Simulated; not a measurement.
# BrH5OSn: the cost of one run

Program: an electronic-structure code, Gaussian basis. Level of theory: PBE0-D4, def2-SVP first, then def2-TZVP. These are calculated values, not measurements.

143 further runs of the same task are left out: 143 set aside as unsound or not needed. Runs told in other sessions of the task aren't counted.

### 1 The system as given

The guess: 8 atoms, charge 0, spin multiplicity 1.

Atoms are counted from 1 here; the program's logs count them from 0.

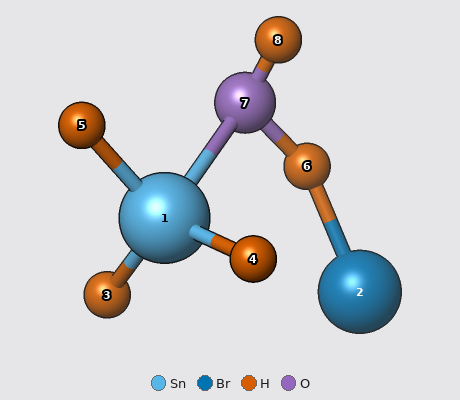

Start geometry, drawn with colours as in the key; atoms are numbered from 1 in the order of the file.

As a file:

```
atom    x (Å)    y (Å)    z (Å)
 Sn1  -0.7817  -0.6346  -0.3496
 Br2   2.3923  -0.5041  -0.0787
  H3  -0.2782  -0.6935  -1.9299
  H4  -0.4476  -1.7951   0.8040
  H5  -2.3345   0.0059  -0.1734
  H6   1.2782   0.7632   0.2521
  O7   0.1796   1.2244   0.3143
  H8  -0.0082   1.6337   1.1612
```

Distances that are to change: Sn1–O7 2.20 Å, Br2–H6 1.72 Å, Sn1–Br2 3.19 Å, H6–O7 1.19 Å.

### 2 Relaxing the guess with the reacting distances held

Input file hold/in.yaml:

```yaml
crystal:
  periodic: [false, false, false]
  atoms:
    - {symbol: Sn, position_ang: [-0.781700, -0.634600, -0.349600]}
    - {symbol: Br, position_ang: [2.392300, -0.504100, -0.078700]}
    - {symbol: H, position_ang: [-0.278200, -0.693500, -1.929900]}
    - {symbol: H, position_ang: [-0.447600, -1.795100, 0.804000]}
    - {symbol: H, position_ang: [-2.334500, 0.005900, -0.173400]}
    - {symbol: H, position_ang: [1.278200, 0.763200, 0.252100]}
    - {symbol: O, position_ang: [0.179600, 1.224400, 0.314300]}
    - {symbol: H, position_ang: [-0.008200, 1.633700, 1.161200]}
basis:
  gaussian: {orbitals: def2-SVP}
hamiltonian: {xc: pbe0, dispersion: d4}
relax: {f_tol: 0.04, max_steps: 150, escape_saddle: false, constraints: [{distance: [0, 6]}, {distance: [1, 5]}, {distance: [0, 1]}, {distance: [5, 6]}]}
```

On the command line:

```bash
$ dft run in.yaml --threads 4 --pin off --events-out ev --progress --plain --max-ram 9574MiB
```

**Question.** How long does this run take on 4 threads of Arm Neoverse V1, shared host?

About 11 s.
